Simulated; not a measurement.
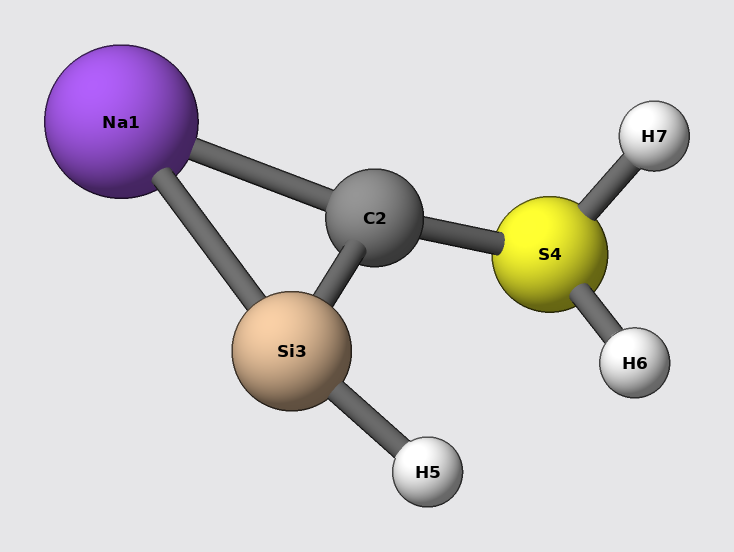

The questions are on Mulliken charges. The geometry was computed by an optimisation with PBE0-D4/def2-TZVP. No frequency run is at hand to confirm it as a minimum. Level of theory: RKS PBE0-D4/def2-TZVP.

List the Mulliken charges.

| atom | value (e) |
| --- | --- |
| Na1 | 0.66 |
| C2 | −0.66 |
| Si3 | −0.17 |
| S4 | 0.03 |
| H5 | −0.11 |
| H6 | 0.12 |
| H7 | 0.14 |

Mulliken values depend strongly on the basis set and can even reverse the polarity of a bond.

Timing: the PBE0-D4/def2-TZVP run behind this (7 atoms in its input) took 15 s on 2 threads of AMD EPYC 9R45. The host was shared, so the time is rough. The program was a development build.
